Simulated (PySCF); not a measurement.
NMR shielding calculation of C₆H₇NSe

- system: C₆H₇NSe, SMILES c1c[se]c(C2CC2)n1
- method: GIAO PBE0/pcSseg-1 NMR shielding, non-relativistic, gas phase (PySCF 2.14.0)

The geometry comes from this level: GFN2-xTB. Figures and captions count atoms from 1; the log counts them from 0 in places.

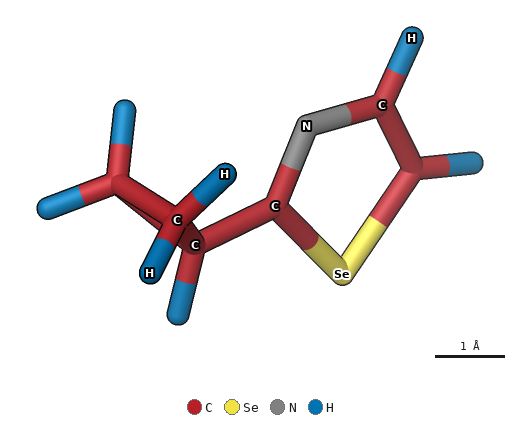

The structure (stick view, seen at a tilt). Bond lengths as drawn: C–C 1.36 to 1.51 Å, C–H 1.07 to 1.08 Å, C–N 1.28 to 1.35 Å and C–Se 1.86 to 1.92 Å.

Input:
```
{"job": {"kind": "nmr", "xc": "PBE0", "basis": "pcSseg-1", "pop": false}, "charge": 0, "multiplicity": 1}
C      2.312309     0.601576    -0.076313
C      2.845031    -0.467875     0.568703
Se     1.517344    -1.648996     1.112437
C      0.352464    -0.361855     0.289719
C     -1.094387    -0.552705     0.267553
C     -1.987804     0.660167     0.367437
C     -1.872262    -0.060645    -0.929260
N      0.969097     0.639894    -0.215850
H      2.885360     1.417861    -0.482591
H      3.885547    -0.650732     0.762363
H     -1.429744    -1.465853     0.745515
H     -2.897586     0.565707     0.940373
H     -1.496578     1.616025     0.456717
H     -1.302496     0.407956    -1.715902
H     -2.700478    -0.662968    -1.270227
```

The first line tells a small driver script what to run in PySCF; the rest is the geometry in Å.

Run on 1 CPU thread, shared host.

Launch command:
```bash
OMP_NUM_THREADS=1 python <driver script> task.json out
```

Log:
```
coarse grid: 60840 points
cycle   1  E = -2688.1458124249  dE =  5.033e-01  |g| = 7.837e-01  |ddm| = 3.929e+00
cycle   2  E = -2688.0668851783  dE =  7.893e-02  |g| = 8.385e-01  |ddm| = 1.150e+00
cycle   3  E = -2688.1736739696  dE = -1.068e-01  |g| = 3.209e-01  |ddm| = 1.084e+00
cycle   4  E = -2688.1987415570  dE = -2.507e-02  |g| = 7.982e-02  |ddm| = 3.868e-01
cycle   5  E = -2688.2000602680  dE = -1.319e-03  |g| = 2.215e-02  |ddm| = 8.514e-02
cycle   6  E = -2688.2001689756  dE = -1.087e-04  |g| = 9.303e-03  |ddm| = 2.659e-02
cycle   7  E = -2688.2001904331  dE = -2.146e-05  |g| = 2.797e-03  |ddm| = 1.160e-02
cycle   8  E = -2688.2001925781  dE = -2.145e-06  |g| = 7.942e-04  |ddm| = 3.574e-03
final grid: 128920 points
cycle   9  E = -2688.2002585444  dE =  2.250e-07  |g| = 1.290e-03  |ddm| = 2.600e-03
cycle  10  E = -2688.2002576075  dE =  9.368e-07  |g| = 2.279e-03  |ddm| = 3.506e-03
cycle  11  E = -2688.2002589674  dE = -1.360e-06  |g| = 2.516e-04  |ddm| = 2.371e-03
cycle  12  E = -2688.2002589839  dE = -1.653e-08  |g| = 2.520e-05  |ddm| = 2.473e-04
cycle  13  E = -2688.2002589840  dE = -1.351e-10  |g| = 5.603e-06  |ddm| = 2.649e-05
```

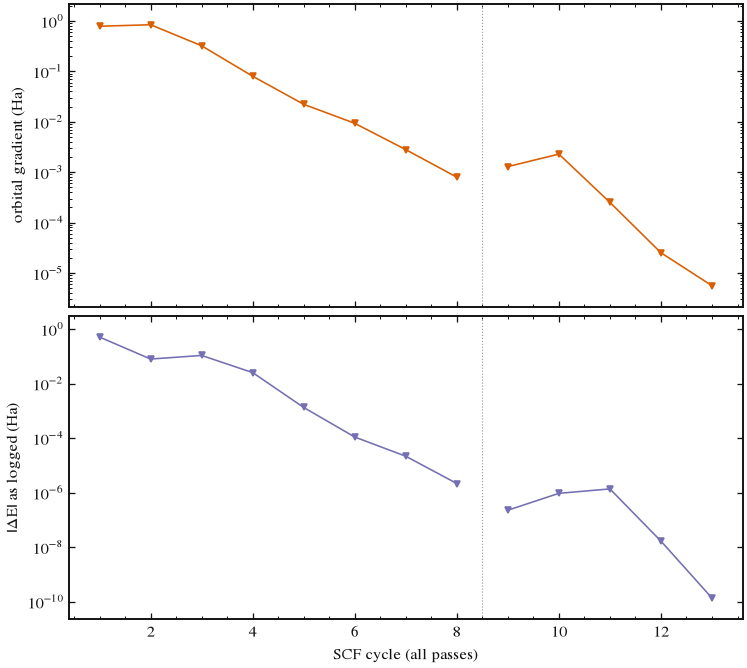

Convergence of the self-consistent field: orbital gradient and size of the energy change against the SCF cycle. The dotted line marks the change from a coarse to the final integration grid. The first 8 cycles use a coarse grid, the final grid takes over at cycle 9, and the field converges after 13 cycles in all.

```
converged SCF energy = -2688.2002589840

GIAO shielding tensors (ppm)
atom      isotropic    diamagn.    paramagn.     s11        s22        s33       span
  0 C       41.666     249.938    -208.271    -33.205     54.450    103.754    136.958
  1 C       54.736     260.626    -205.890    -28.680     63.027    129.862    158.542
  2 Se    1044.615    2999.064   -1954.449    412.607   1357.960   1363.279    950.671
  3 C       -5.786     254.604    -260.390    -57.091    -31.480     71.213    128.305
  4 C      165.956     247.716     -81.760    130.182    151.016    216.670     86.489
  5 C      170.170     251.788     -81.617    136.682    173.388    200.440     63.758
  6 C      170.178     251.448     -81.270    136.675    173.368    200.491     63.815
  7 N      -70.634     329.374    -400.009   -345.199    -82.499    215.795    560.993
  8 H       24.124      29.392      -5.268     20.148     23.774     28.450      8.302
  9 H       24.561      30.608      -6.047     21.594     23.248     28.842      7.248
 10 H       29.512      31.364      -1.852     20.790     30.713     37.034     16.244
 11 H       30.613      29.672       0.941     24.814     26.427     40.598     15.784
 12 H       30.268      30.803      -0.535     24.360     28.573     37.872     13.513
 13 H       30.263      30.787      -0.525     24.340     28.573     37.876     13.536
 14 H       30.611      29.669       0.942     24.809     26.429     40.593     15.784
```

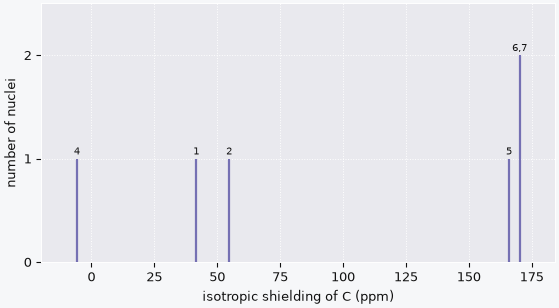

Isotropic shieldings of the carbon nuclei in this fixed geometry, labelled by atom number; shielding grows to the right, so chemical shift grows to the left. The least shielded is C4 (−5.8 ppm), the most shielded C7 (170.2 ppm).

Key numbers:

- outcome: converged
- total energy: −2688.200259 hartree
- HOMO: −6.60 eV
- LUMO: −0.81 eV
- dipole moment: 0.96 D
- isotropic shielding, C: −5.8 to 170.2 ppm
- isotropic shielding, Se: 1044.6 ppm
- isotropic shielding, N: −70.6 ppm
- isotropic shielding, H: 24.1 to 30.6 ppm
- wall time: 36 s
- peak memory: 0.82 GiB

Remarks:

Spin–orbit coupling is left out, which matters for the heavy atoms.

Hardware: one thread of Intel Xeon Platinum 8488C. The machine was shared with other jobs.
